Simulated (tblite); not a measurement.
**C$_{2}$H$_{9}$NO$_{3}$Si$_{3}$: geometry relaxation (part 3 of 3)**

C$_{2}$H$_{9}$NO$_{3}$Si$_{3}$; GFN2-xTB geometry optimisation, gas phase (tblite 0.8.0). It belongs to a series of runs on one base structure; here: H on Si replaced by CH=NMe.

Geometry of the input (Å):
```
C  -3.4240  0.5814  0.1377
N  -2.0288  0.4585  -0.1285
C  -1.4421  -0.6731  -0.3188
Si 0.3427  -0.7347  -0.6499
O  0.9941  0.7781  -1.1550
Si 1.6543  1.4759  0.2670
O  3.1988  0.7478  0.5655
Si 2.9444  -0.9345  0.3426
O  1.2720  -1.2393  0.7023
H  -4.0108  0.3431  -0.7986
H  -3.8054  -0.0714  0.9425
H  -3.6845  1.6224  0.4244
H  -2.0127  -1.6053  -0.3018
H  0.5534  -1.7560  -1.7056
H  0.8035  0.9989  1.3874
H  1.7035  2.9292  0.2513
H  3.8363  -1.7416  1.1450
H  3.0967  -1.1731  -1.1192
```

Trajectory as extended XYZ, continued:
```
18
Properties=species:S:1:pos:R:3:forces:R:3 step=170 energy=-802.30819
C    -3.8040   -0.1477    0.0317   -0.0220   0.0110   0.0000
N    -2.5380    0.0551   -0.6003    0.0030  -0.0070   0.0350
C    -1.4774   -0.3255   -0.0431   -0.0010  -0.0180   0.0430
Si    0.2077   -0.0695   -0.8381   -0.0140  -0.0010   0.0060
O     0.8289    1.3376   -0.3067   -0.0380   0.0410  -0.0340
Si    2.3140    1.6987    0.2446    0.0130  -0.0020   0.0100
O     3.0853    0.3100    0.5903   -0.0130  -0.0240  -0.0160
Si    2.6432   -1.2372    0.3524    0.0240  -0.0080   0.0050
O     1.1491   -1.2817   -0.2879    0.0250   0.0170   0.0070
H    -4.4607   -0.6463   -0.6833    0.0090   0.0150   0.0320
H    -3.7522   -0.7327    0.9623    0.0250   0.0110  -0.0290
H    -4.2324    0.8333    0.2491    0.0000  -0.0340  -0.0370
H    -1.5110   -0.8413    0.9366   -0.0270   0.0200  -0.0190
H     0.2919   -0.0576   -2.2880   -0.0200  -0.0160  -0.0240
H     2.1118    2.4112    1.4937    0.0070  -0.0110   0.0130
H     3.0442    2.3350   -0.8407    0.0150   0.0030   0.0190
H     2.5466   -1.8537    1.6672    0.0030   0.0110  -0.0460
H     3.5441   -1.7814   -0.6515    0.0100  -0.0100   0.0350
18
Properties=species:S:1:pos:R:3:forces:R:3 step=179 energy=-802.32010
C    -3.7943   -0.1803    0.0401    0.0030  -0.0040   0.0210
N    -2.5464   -0.0154   -0.6388    0.0580  -0.0350   0.0820
C    -1.4649   -0.2471   -0.0380   -0.0650   0.0480  -0.0110
Si    0.2044   -0.0454   -0.8863   -0.0120  -0.0060   0.0160
O     0.8695    1.3600   -0.3972    0.0230   0.0050   0.0180
Si    2.3143    1.6826    0.2790    0.0100   0.0070  -0.0190
O     3.0713    0.2769    0.5835    0.0030   0.0000   0.0020
Si    2.6201   -1.2619    0.3179    0.0080   0.0130   0.0220
O     1.1367   -1.2696   -0.3460    0.0000  -0.0040  -0.0030
H    -4.4033   -0.8755   -0.5418    0.0070   0.0550   0.0370
H    -3.6888   -0.5516    1.0717   -0.0140   0.0090  -0.0510
H    -4.3057    0.7852    0.0558    0.0190  -0.0620  -0.0440
H    -1.4790   -0.5829    1.0184    0.0180   0.0050  -0.0370
H     0.2475   -0.0672   -2.3376   -0.0090   0.0130   0.0000
H     2.0554    2.3142    1.5634   -0.0230  -0.0150  -0.0180
H     3.1172    2.3877   -0.7089   -0.0280  -0.0200   0.0120
H     2.4967   -1.8993    1.6197   -0.0080   0.0040  -0.0220
H     3.5405   -1.8041   -0.6666    0.0110  -0.0140  -0.0040
18
Properties=species:S:1:pos:R:3:forces:R:3 step=188 energy=-802.32312
C    -3.7823   -0.1846    0.0467    0.0080   0.0220   0.0210
N    -2.5380   -0.0638   -0.6445    0.0300  -0.0060   0.0170
C    -1.4509   -0.2266   -0.0338   -0.0020  -0.0030  -0.0020
Si    0.2062   -0.0511   -0.9098    0.0000   0.0010   0.0010
O     0.8834    1.3524   -0.4317   -0.0150   0.0040   0.0070
Si    2.3009    1.6702    0.2978    0.0060   0.0210  -0.0010
O     3.0713    0.2663    0.5762    0.0040   0.0220   0.0100
Si    2.6195   -1.2699    0.3021    0.0030  -0.0160   0.0010
O     1.1466   -1.2758   -0.3855   -0.0030  -0.0010  -0.0160
H    -4.3862   -0.9320   -0.4689   -0.0020   0.0010   0.0070
H    -3.6736   -0.4580    1.1068   -0.0170  -0.0050  -0.0170
H    -4.3015    0.7722   -0.0307   -0.0130  -0.0200  -0.0050
H    -1.4484   -0.4795    1.0451   -0.0100   0.0150  -0.0140
H     0.2175   -0.0655   -2.3612    0.0120   0.0030   0.0040
H     1.9901    2.2544    1.5938   -0.0010  -0.0080  -0.0160
H     3.1113    2.4204   -0.6475   -0.0010  -0.0160   0.0050
H     2.4660   -1.9110    1.5980    0.0030  -0.0060   0.0010
H     3.5594   -1.8118   -0.6643   -0.0030  -0.0080  -0.0040
18
Properties=species:S:1:pos:R:3:forces:R:3 step=197 energy=-802.32410
C    -3.7849   -0.1979    0.0494    0.0160   0.0050   0.0020
N    -2.5392   -0.0745   -0.6410    0.0050  -0.0040   0.0030
C    -1.4491   -0.2115   -0.0294   -0.0050  -0.0080   0.0140
Si    0.2066   -0.0355   -0.9122   -0.0230   0.0000  -0.0030
O     0.8855    1.3631   -0.4217   -0.0110  -0.0090  -0.0010
Si    2.3100    1.6687    0.2985    0.0100   0.0140  -0.0030
O     3.0684    0.2589    0.5790    0.0090   0.0090   0.0070
Si    2.6116   -1.2745    0.2972    0.0010  -0.0230  -0.0030
O     1.1492   -1.2693   -0.4134   -0.0020   0.0110   0.0140
H    -4.3739   -0.9693   -0.4495    0.0140   0.0160   0.0090
H    -3.6800   -0.4436    1.1163    0.0050  -0.0020  -0.0090
H    -4.3216    0.7467   -0.0552    0.0020  -0.0210  -0.0070
H    -1.4429   -0.4407    1.0554    0.0000   0.0130  -0.0260
H     0.2200   -0.0340   -2.3634   -0.0040   0.0010  -0.0010
H     2.0000    2.2575    1.5916    0.0090   0.0030   0.0030
H     3.1311    2.4047   -0.6488   -0.0110  -0.0090   0.0050
H     2.4438   -1.9132    1.5932   -0.0040  -0.0040  -0.0070
H     3.5567   -1.8291   -0.6576   -0.0080   0.0080   0.0020
18
Properties=species:S:1:pos:R:3:forces:R:3 step=206 energy=-802.32517
C    -3.7817   -0.2258    0.0546    0.0020   0.0040  -0.0010
N    -2.5445   -0.0876   -0.6478    0.0490  -0.0190   0.0310
C    -1.4494   -0.1769   -0.0353   -0.0450   0.0210   0.0030
Si    0.2044   -0.0034   -0.9202   -0.0170   0.0020   0.0120
O     0.8968    1.3799   -0.4080   -0.0110   0.0130   0.0000
Si    2.3314    1.6633    0.3016    0.0050   0.0080  -0.0050
O     3.0663    0.2420    0.5876    0.0040   0.0100   0.0040
Si    2.5879   -1.2834    0.2966    0.0080  -0.0110  -0.0220
O     1.1357   -1.2501   -0.4334    0.0010  -0.0170   0.0090
H    -4.3396   -1.0411   -0.4087   -0.0020   0.0090   0.0180
H    -3.6620   -0.4219    1.1310   -0.0060   0.0060  -0.0330
H    -4.3578    0.6900   -0.0889    0.0160  -0.0180   0.0000
H    -1.4378   -0.3616    1.0577    0.0060  -0.0040  -0.0230
H     0.2172    0.0169   -2.3707    0.0000  -0.0050  -0.0100
H     2.0397    2.2617    1.5945    0.0090   0.0050  -0.0050
H     3.1536    2.3797   -0.6603   -0.0030  -0.0090   0.0190
H     2.3957   -1.9255    1.5871   -0.0060  -0.0020   0.0010
H     3.5355   -1.8497   -0.6490   -0.0100   0.0060   0.0010
18
Properties=species:S:1:pos:R:3:forces:R:3 step=215 energy=-802.32643
C    -3.7842   -0.2647    0.0427    0.0120   0.0020   0.0070
N    -2.5403   -0.1228   -0.6460    0.0090  -0.0130   0.0060
C    -1.4533   -0.1238   -0.0141   -0.0110   0.0090  -0.0110
Si    0.1982    0.0372   -0.9034   -0.0100  -0.0020  -0.0040
O     0.9136    1.4042   -0.3775   -0.0100  -0.0010   0.0010
Si    2.3621    1.6547    0.3164    0.0080   0.0070  -0.0070
O     3.0745    0.2182    0.5809    0.0100   0.0040   0.0020
Si    2.5702   -1.2954    0.2735   -0.0030  -0.0240  -0.0010
O     1.1124   -1.2315   -0.4425   -0.0010   0.0010   0.0030
H    -4.2864   -1.1477   -0.3543   -0.0140   0.0000   0.0010
H    -3.6807   -0.3588    1.1334    0.0030   0.0020  -0.0010
H    -4.4035    0.6013   -0.1937   -0.0010   0.0010  -0.0030
H    -1.4479   -0.2308    1.0884   -0.0070  -0.0010  -0.0040
H     0.1968    0.0676   -2.3544    0.0060   0.0080   0.0040
H     2.1052    2.2494    1.6177   -0.0070   0.0030   0.0030
H     3.1857    2.3640   -0.6480    0.0060   0.0010   0.0000
H     2.3710   -1.9487    1.5575    0.0100  -0.0040   0.0010
H     3.4978   -1.8660   -0.6885    0.0000   0.0070   0.0030
18
Properties=species:S:1:pos:R:3:forces:R:3 step=224 energy=-802.32691
C    -3.7945   -0.2704    0.0253    0.0030  -0.0080   0.0010
N    -2.5416   -0.1389   -0.6485   -0.0030  -0.0070   0.0040
C    -1.4647   -0.1190    0.0001   -0.0030  -0.0020  -0.0050
Si    0.1942    0.0404   -0.8745    0.0000  -0.0010  -0.0040
O     0.9098    1.4039   -0.3404   -0.0020   0.0020   0.0000
Si    2.3738    1.6526    0.3217   -0.0080  -0.0010   0.0060
O     3.0908    0.2150    0.5683    0.0040   0.0020  -0.0030
Si    2.5821   -1.2979    0.2617    0.0010  -0.0050   0.0050
O     1.1058   -1.2307   -0.4152   -0.0030  -0.0020   0.0040
H    -4.2936   -1.1600   -0.3613    0.0000   0.0010  -0.0020
H    -3.7052   -0.3444    1.1188   -0.0020   0.0060   0.0000
H    -4.4099    0.5910   -0.2364   -0.0060   0.0060   0.0050
H    -1.4769   -0.2041    1.1043    0.0020   0.0040  -0.0070
H     0.1967    0.0805   -2.3253    0.0040   0.0020  -0.0030
H     2.1383    2.2422    1.6295    0.0000   0.0040   0.0020
H     3.1779    2.3665   -0.6558    0.0050  -0.0030   0.0010
H     2.4204   -1.9647    1.5437    0.0010   0.0010   0.0010
H     3.4877   -1.8561   -0.7276    0.0070   0.0000  -0.0070
18
Properties=species:S:1:pos:R:3:forces:R:3 step=233 energy=-802.32719
C    -3.7934   -0.2701    0.0293   -0.0030   0.0010   0.0020
N    -2.5435   -0.1509   -0.6528    0.0010  -0.0020   0.0090
C    -1.4647   -0.1144   -0.0082   -0.0010   0.0010  -0.0010
Si    0.1957    0.0363   -0.8814    0.0020  -0.0020  -0.0050
O     0.9102    1.4012   -0.3485   -0.0020   0.0010  -0.0010
Si    2.3674    1.6496    0.3279    0.0010   0.0020   0.0050
O     3.0869    0.2130    0.5728    0.0000  -0.0010   0.0090
Si    2.5831   -1.2997    0.2587   -0.0030  -0.0080   0.0040
O     1.1039   -1.2337   -0.4124   -0.0020  -0.0020  -0.0030
H    -4.2955   -1.1650   -0.3411    0.0010   0.0030   0.0040
H    -3.6987   -0.3250    1.1235   -0.0010  -0.0030  -0.0040
H    -4.4097    0.5882   -0.2416    0.0010  -0.0010  -0.0030
H    -1.4736   -0.1749    1.0978   -0.0020   0.0010  -0.0050
H     0.2066    0.0726   -2.3323    0.0000   0.0010  -0.0030
H     2.1186    2.2352    1.6351    0.0020   0.0010   0.0020
H     3.1839    2.3649   -0.6380   -0.0010   0.0080  -0.0050
H     2.4237   -1.9759    1.5362    0.0050   0.0040  -0.0030
H     3.4904   -1.8449   -0.7367    0.0020  -0.0050  -0.0020
```

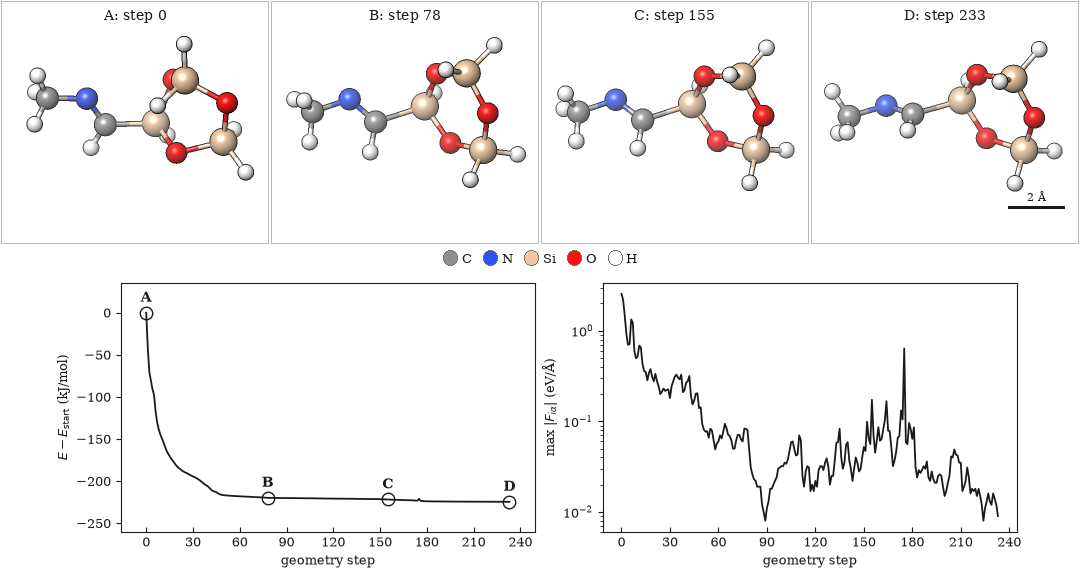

**Figure 1.** Frames of the relaxation (ball-and-stick view, seen at a tilt) above the curves, on which the letters mark them (steps are counted from 0).

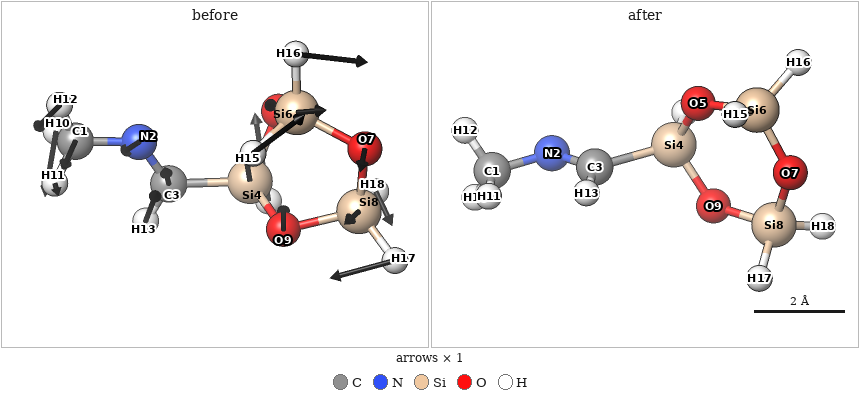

**Figure 2.** Before (left) and after (right) the relaxation, at one scale (ball-and-stick view, seen at a tilt). The black arrows give the displacements, at true length. The atom that moves furthest after the best rigid fit is H13 (2.03 Å). By element the largest moves are H 2.03 Å, O 1.14 Å, N 0.96 Å, C 0.94 Å, Si 0.84 Å. Among the contacts that change: Si8–O9 1.738 → 1.626 Å, Si6–O7 1.733 → 1.625 Å, O5–Si6 1.716 → 1.626 Å, C3–Si4 1.816 → 1.882 Å. Among the angles that change: Si6–O7–Si8 104.9° → 131.0°, Si4–O9–Si8 107.8° → 131.1°, C3–Si4–H14 107.0° → 118.2°. Over 233 geometry steps the energy falls by 224.5 kJ/mol. Largest force component: 2.6 eV/Å at the start, 0.009 eV/Å at the end. (Atoms are counted from 1 in the order of the input.)

Summary:

```csv
quantity,value
outcome,converged
total energy,−802.3272 eV
hardware,"1 CPU thread, shared host"
wall time,1.9 s
peak memory,0.18 GiB
```

Hardware used: one thread of Arm Neoverse V2. The machine was shared with other jobs.
